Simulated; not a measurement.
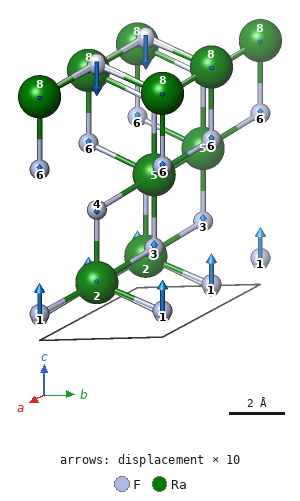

This is a relaxation of a slab of composition RaF₂ (cut from the Fm-3m phase). The starting structure is drawn faded, the final one solid; blue arrows show the displacements, magnified 10 times.

Style: ball-and-stick. Shown: the 2 × 1 repeat of the cell, outlined in the plane, without the vacuum, slightly off an axis.

The slab is the (1 1 1) face of RaF2.

Level of theory: DFT PBE, scalar-relativistic, plane waves, PAW.

Input file:
```yaml
crystal:
  lattice:
    - [4.5556714245, 0.0, 0.0]
    - [-2.2778357122, 3.9453271849, 0.0]
    - [0.0, 0.0, 24.2992253548]
  atoms:
    - { symbol: F, position: [0.0, 0.0, 0.3086518146] }
    - { symbol: Ra, position: [0.6666666667, 0.3333333333, 0.3469214517] }
    - { symbol: F, position: [0.3333333333, 0.6666666667, 0.3851910888] }
    - { symbol: F, position: [0.6666666667, 0.3333333333, 0.4617303629] }
    - { symbol: Ra, position: [0.3333333333, 0.6666666667, 0.5] }
    - { symbol: F, position: [0.0, 0.0, 0.5382696371] }
    - { symbol: F, position: [0.3333333333, 0.6666666667, 0.6148089112] }
    - { symbol: Ra, position: [0.0, 0.0, 0.6530785483] }
    - { symbol: F, position: [0.6666666667, 0.3333333333, 0.6913481854] }
basis:
  ecutwfc: 600
  ecutrho_ratio: 5
kpoints:
  mp_grid: { grid: [6, 6, 1] }
hamiltonian:
  xc: pbe
scf:
  occupations: { method: gaussian, width: 0.05 }
output:
  forces: true
  eigenvalues: true
  write_density: true
  write_potential: true
  elf: true
  volumetric_format: npy
relax:
  adjacent_minimum: "off"
  f_tol: 0.02
  max_steps: 60
efield:
  axis: 3
  dipole_correction: true
  ramp_width: 0.04
```

Run as
```bash
dft run input.yaml --threads 2 --pin off --max-ram 5632MiB --backend cpu --events-out ev --progress --plain --runs-dir out
```

### Which element moves most?

Fluorine: up to 0.13 Å, against 0.02 Å for radium.

### What happened in the run?

The largest moves relative to the structure's centre, 0.13 Å, are those of F1 and F9. F1 goes along the normal (+c). By element the largest moves are F 0.13 Å, Ra 0.02 Å. The cell doesn't change. Near-neighbour distances that change, for instance: F1–Ra2 2.790 → 2.754 Å, F3–Ra5 2.790 → 2.758 Å, F4–Ra5 2.790 → 2.797 Å. Bond angles that change, for instance: Ra2–F1–Ra2 109.5° → 111.6°. After 2 accepted moves (3 points after the start) the energy has fallen by 33.3 meV per cell of the calculation. Largest force component: 0.25 eV/Å at the start, 0.016 eV/Å at the end. The line search rejected the trial step at point 1 of the run, counted from 0.

Time and hardware: the PBE relaxation behind this (9 atoms in its input) took 84 s of wall time on 2 threads of Arm Neoverse V2, with a peak memory of 1.7 GiB. The host was shared with other jobs. The program was a development build.
